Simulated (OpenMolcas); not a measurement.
# C3H11AlO (SMILES C[Al-](C)(C)[OH2+]), step by step

Aim: the energy (HF/ANO-RCC-MB), then the energy (CASSCF(2,2)/ANO-RCC-VDZP), then a single-point energy (CASPT2[IPEA 0](2,2)/ANO-RCC-VDZP), then a single-point energy (CASPT2[IPEA 0](2,2)/ANO-RCC-VDZP), then a single-point energy (CASPT2[IPEA 0](2,2)/ANO-RCC-VDZP), then a calculation of the kind “spin-orbit” (CASPT2[IPEA 0](2,2)/ANO-RCC-VDZP) of C3H11AlO. 

Program for the calculation: OpenMolcas 26.06.

1 further run of the same task is left out (set aside as unsound or not needed).

### 1 The molecule

The species is C3H11AlO (16 atoms), meant as a singlet with charge 0. As SMILES, `C[Al-](C)(C)[OH2+]`. The shape is that of a PBE0-D4/def2-TZVP optimisation. This is one conformer, not always the lowest.

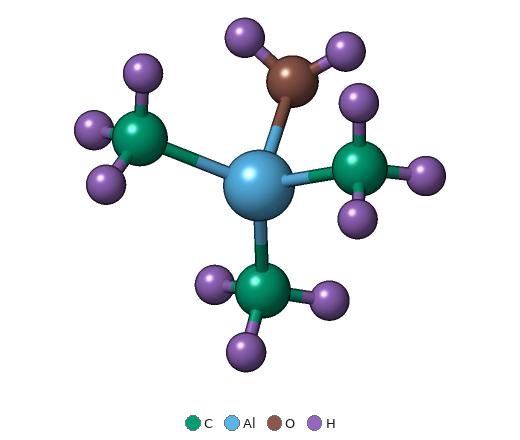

Viewed from a chosen angle; carbon teal, aluminium blue, oxygen brown, hydrogen purple.

### 2 The energy at HF/ANO-RCC-MB (DKH2) (run 1)

step1.inp reads:

```
* C3H11AlO Hartree-Fock

&GATEWAY
  BasisSet
  C.ANO-RCC-MB....
  C1 -0.637980 0.723110 -1.712710 angstrom
  C3 1.698930 0.654370 0.740480 angstrom
  C4 -0.210750 -2.071140 0.142530 angstrom
  End of Basis
  BasisSet
  Al.ANO-RCC-MB....
  Al2 0.085580 -0.140530 -0.085580 angstrom
  End of Basis
  BasisSet
  O.ANO-RCC-MB....
  O5 -1.268240 0.678630 1.227590 angstrom
  End of Basis
  BasisSet
  H.ANO-RCC-MB....
  H6 -0.585750 1.818080 -1.686750 angstrom
  H7 -0.069050 0.414640 -2.597260 angstrom
  H8 -1.679210 0.445600 -1.917720 angstrom
  H9 1.843550 0.343900 1.782560 angstrom
  H10 1.707300 1.750610 0.717030 angstrom
  H11 2.601530 0.334090 0.207600 angstrom
  H12 -0.016600 -2.405220 1.167190 angstrom
  H13 0.454110 -2.651670 -0.507280 angstrom
  H14 -1.233710 -2.369370 -0.110180 angstrom
  H15 -0.808840 1.221910 1.877580 angstrom
  H16 -1.880870 1.252980 0.754900 angstrom
  End of Basis

&SEWARD
  Relativistic=R02E00

&SCF
  PrOrbitals=1 1

&LOCALISATION
  Occupied
  Freeze
  Pipek-Mezey

&LOCALISATION
  FileOrb=$Project.LocOrb
  Virtual
  Pipek-Mezey
```

The run is started by

```
$ export MOLCAS_MEM=1860
$ pymolcas step1.inp > step1.log
```

The program printed, cut to the lines that bear on the results:

```text
--- Start Module: gateway ---
[...]
--- Stop Module: gateway /rc=_RC_ALL_IS_WELL_ ---
[...]
      Basis functions           40
[...]
       Convergence after   8 Iterations
[...]
::    Total SCF energy                               -437.1336104894
[...]
      Total spin, S                                     0.0000000000
[...]
      Total electronic charge=   50.000000
      Total            charge=   -0.000000
[...]
      Dipole Moment (debye):
      Origin of the operator (angstrom)=   -0.0826   -0.0123    0.0783
                   X= -2.0779E+00               Y=  3.1545E+00               Z=  2.0680E+00           Total=  4.3064E+00
      Quadrupole Moment (debye*angstrom):
[...]
--- Start Module: localisation ---
[...]
--- Stop Module: localisation /rc=_RC_ALL_IS_WELL_ ---
--- Start Module: localisation ---
[...]
--- Stop Module: localisation /rc=_RC_ALL_IS_WELL_ ---
[...]
```

Wall time 6.3 s (1 thread of Intel Xeon Platinum 8375C at 2.90GHz (Ice Lake), shared host); peak memory 0.39 GiB.

### 3 A single-point energy at CASSCF(2,2)/ANO-RCC-VDZP (DKH2, RICD fitting) (run 2)

step2.inp reads:

```
&GATEWAY
  BASISSET
  C.ANO-RCC-MB....
  C1 -0.637980 0.723110 -1.712710 angstrom
  C3 1.698930 0.654370 0.740480 angstrom
  C4 -0.210750 -2.071140 0.142530 angstrom
  End of Basis
  BASISSET
  Al.ANO-RCC-MB....
  Al2 0.085580 -0.140530 -0.085580 angstrom
  End of Basis
  BASISSET
  O.ANO-RCC-MB....
  O5 -1.268240 0.678630 1.227590 angstrom
  End of Basis
  BASISSET
  H.ANO-RCC-MB....
  H6 -0.585750 1.818080 -1.686750 angstrom
  H7 -0.069050 0.414640 -2.597260 angstrom
  H8 -1.679210 0.445600 -1.917720 angstrom
  H9 1.843550 0.343900 1.782560 angstrom
  H10 1.707300 1.750610 0.717030 angstrom
  H11 2.601530 0.334090 0.207600 angstrom
  H12 -0.016600 -2.405220 1.167190 angstrom
  H13 0.454110 -2.651670 -0.507280 angstrom
  H14 -1.233710 -2.369370 -0.110180 angstrom
  H15 -0.808840 1.221910 1.877580 angstrom
  H16 -1.880870 1.252980 0.754900 angstrom
  End of Basis

&SEWARD
  RELATIVISTIC=R02E00

&RASSCF
  FILEORB=$CurrDir/step1.LocOrb
  ALTER=2
  1 13 25
  1 26 40
  SPIN=1
  NACTEL=2 0 0
  INACTIVE=24
  RAS2=2
  ORBLISTING=Nothing
>>> COPY $Project.RunFile RUNFIL1
>>> COPY $Project.RasOrb INPORB

&GATEWAY
  BASISSET
  C.ANO-RCC-VDZP....
  C1 -0.637980 0.723110 -1.712710 angstrom
  C3 1.698930 0.654370 0.740480 angstrom
  C4 -0.210750 -2.071140 0.142530 angstrom
  End of Basis
  BASISSET
  Al.ANO-RCC-VDZP....
  Al2 0.085580 -0.140530 -0.085580 angstrom
  End of Basis
  BASISSET
  O.ANO-RCC-VDZP....
  O5 -1.268240 0.678630 1.227590 angstrom
  End of Basis
  BASISSET
  H.ANO-RCC-VDZP....
  H6 -0.585750 1.818080 -1.686750 angstrom
  H7 -0.069050 0.414640 -2.597260 angstrom
  H8 -1.679210 0.445600 -1.917720 angstrom
  H9 1.843550 0.343900 1.782560 angstrom
  H10 1.707300 1.750610 0.717030 angstrom
  H11 2.601530 0.334090 0.207600 angstrom
  H12 -0.016600 -2.405220 1.167190 angstrom
  H13 0.454110 -2.651670 -0.507280 angstrom
  H14 -1.233710 -2.369370 -0.110180 angstrom
  H15 -0.808840 1.221910 1.877580 angstrom
  H16 -1.880870 1.252980 0.754900 angstrom
  End of Basis
  RICD

&SEWARD
  RELATIVISTIC=R02E00
>>> COPY $Project.RunFile RUNFIL2

&EXPBAS

&RASSCF
  FILEORB=$Project.ExpOrb
  SPIN=1
  NACTEL=2 0 0
  INACTIVE=24
  RAS2=2
  ORBLISTING=Nothing
  ORBAPPEAR=Compact
```

The run is started by

```
$ export MOLCAS_MEM=1860
$ pymolcas step2.inp > step2.log
```

The program printed, cut to the lines that bear on the results:

```text
--- Start Module: gateway ---
[...]
--- Stop Module: gateway /rc=_RC_ALL_IS_WELL_ ---
[...]
      Basis functions           40
[...]
      Number of active orbitals                  2
[...]
      Spin quantum number                      0.0
[...]
      Active orbitals                            2
[...]
      Number of CSFs                             3
[...]
      Number of root(s) required                 1
[...]
      Convergence after 10 iterations
[...]
      printout of CI-coefficients larger than  0.05 for root  1
      energy=    -437.148023
      conf/sym  11     Coeff  Weight
             1  20   0.99547 0.99096
             3  02  -0.09509 0.00904
      Natural orbitals and occupation numbers for root  1
      sym 1:   1.981916   0.018084
      ************************************************************************************************************************
      *                                                    Final results                                                     *
[...]
::    RASSCF root number  1 Total energy:   -437.14802281
[...]
      Basis functions          129
[...]
--- Start Module: expbas ---
[...]
--- Stop Module: expbas /rc=_RC_ALL_IS_WELL_ ---
--- Start Module: rasscf ---
[...]
      Convergence after 12 iterations
[...]
      Natural orbitals and occupation numbers for root  1
      sym 1:   1.982707   0.017293
      ************************************************************************************************************************
      *                                                    Final results                                                     *
[...]
::    RASSCF root number  1 Total energy:   -437.44324634
[...]
      Total electronic charge=   50.000000
      Total            charge=   -0.000000
[...]
      Dipole Moment (debye):
      Origin of the operator (angstrom)=   -0.0826   -0.0123    0.0783
                   X= -2.0751E+00               Y=  2.7976E+00               Z=  2.0377E+00           Total=  4.0355E+00
      Quadrupole Moment (debye*angstrom):
[...]
--- Stop Module: rasscf /rc=_RC_ALL_IS_WELL_ ---
[...]
```

Wall time 20 s (1 thread of Intel Xeon Platinum 8375C at 2.90GHz (Ice Lake), shared host); peak memory 0.39 GiB.

### 4 A single-point energy at CASPT2[IPEA 0](2,2)/ANO-RCC-VDZP (DKH2, RICD fitting, ipea shift 0 Eh, pt2 variant SS) (run 3)

step3.inp reads:

```
&GATEWAY
 BasisSet
 C.ANO-RCC-VDZP....
 C1 -0.637980 0.723110 -1.712710 angstrom
 C3 1.698930 0.654370 0.740480 angstrom
 C4 -0.210750 -2.071140 0.142530 angstrom
 End of Basis
 BasisSet
 Al.ANO-RCC-VDZP....
 Al2 0.085580 -0.140530 -0.085580 angstrom
 End of Basis
 BasisSet
 O.ANO-RCC-VDZP....
 O5 -1.268240 0.678630 1.227590 angstrom
 End of Basis
 BasisSet
 H.ANO-RCC-VDZP....
 H6 -0.585750 1.818080 -1.686750 angstrom
 H7 -0.069050 0.414640 -2.597260 angstrom
 H8 -1.679210 0.445600 -1.917720 angstrom
 H9 1.843550 0.343900 1.782560 angstrom
 H10 1.707300 1.750610 0.717030 angstrom
 H11 2.601530 0.334090 0.207600 angstrom
 H12 -0.016600 -2.405220 1.167190 angstrom
 H13 0.454110 -2.651670 -0.507280 angstrom
 H14 -1.233710 -2.369370 -0.110180 angstrom
 H15 -0.808840 1.221910 1.877580 angstrom
 H16 -1.880870 1.252980 0.754900 angstrom
 End of Basis
 RICD

&SEWARD
 Relativistic
 R02E00

&RASSCF
 FileOrb
 $CurrDir/step2.RasOrb
 Spin
 1
 Nactel
 2 0 0
 Inactive
 24
 Ras2
 2
 OrbListing
 Nothing
 OrbAppear
 Compact

&CASPT2
 IPEA
 0
 Frozen
 0
```

The run is started by

```
$ export MOLCAS_MEM=1860
$ pymolcas step3.inp > step3.log
```

The program printed, cut to the lines that bear on the results:

```text
--- Start Module: gateway ---
[...]
--- Stop Module: gateway /rc=_RC_ALL_IS_WELL_ ---
[...]
      Basis functions          129
[...]
--- Start Module: rasscf ---
[...]
      Number of active orbitals                  2
[...]
      Spin quantum number                      0.0
[...]
      Active orbitals                            2
[...]
      Number of CSFs                             3
[...]
      Number of root(s) required                 1
[...]
      Convergence after  4 iterations
[...]
      printout of CI-coefficients larger than  0.05 for root  1
      energy=    -437.443246
      conf/sym  11     Coeff  Weight
             1  20   0.99567 0.99135
             3  02  -0.09299 0.00865
      Natural orbitals and occupation numbers for root  1
      sym 1:   1.982707   0.017293
      ************************************************************************************************************************
      *                                                    Final results                                                     *
[...]
::    RASSCF root number  1 Total energy:   -437.44324634
[...]
      Total electronic charge=   50.000000
      Total            charge=   -0.000000
[...]
      Dipole Moment (debye):
      Origin of the operator (angstrom)=   -0.0826   -0.0123    0.0783
                   X= -2.0751E+00               Y=  2.7977E+00               Z=  2.0377E+00           Total=  4.0355E+00
      Quadrupole Moment (debye*angstrom):
[...]
--- Stop Module: rasscf /rc=_RC_ALL_IS_WELL_ ---
[...]
--- Start Module: caspt2 ---
[...]
 ###    WARNING: User changed nr of frozen orbitals.                         ###
 ###############################################################################
[...]
      E2 (Variational):          -0.8087557125
      Total energy:            -438.2520020562
[...]
      Reference weight:           0.79610
[...]
::    CASPT2 Root  1     Total energy:   -438.25200206
[...]
--- Stop Module: caspt2 /rc=_RC_ALL_IS_WELL_ ---
[...]
```

Run time: 18 s. Hardware: 1 thread of Intel Xeon Platinum 8375C at 2.90GHz (Ice Lake), shared host; peak memory 0.11 GiB.

(Continued in part 2 of 2.)
